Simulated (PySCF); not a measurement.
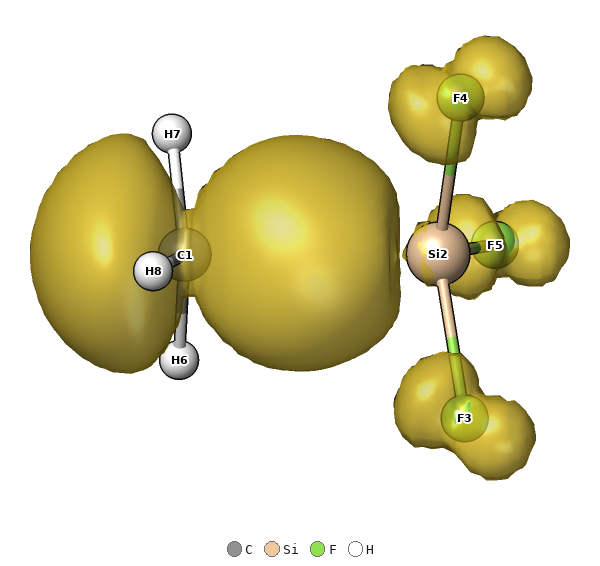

Figure. CH₃···F₃Si (SMILES F[Si](F)F.[CH3+]) (charge +1, doublet). Isosurface of the spin density at +0.03 e/Å³ (yellow), seen across its widest extent.

Geometry: PBE0-D3(BJ)/def2-SVP.

Theory: DFT single point, gas phase, functional wB97X in PySCF.

```xyz
8

C     1.1216    0.0210   -0.0567
Si   -0.9946   -0.0098    0.0273
F    -1.3257   -0.9625   -1.1698
F    -1.3101    1.5099   -0.1748
F    -1.2294   -0.5842    1.4641
H     1.2710   -1.0462    0.1755
H     1.2943    0.7613    0.7407
H     1.2161    0.3497   -1.1043
```

**Which atoms carry the spin?**

The unpaired spin (1 electron) lies mostly on C1 (about 0.6) and Si2 (about 0.2), in electrons by Hirshfeld's partition.

Run time: the PySCF run behind this (8 atoms in its input) took 29 s of wall time on one thread of Arm Neoverse N1, with a peak memory of 0.74 GiB. The host was shared with other jobs.
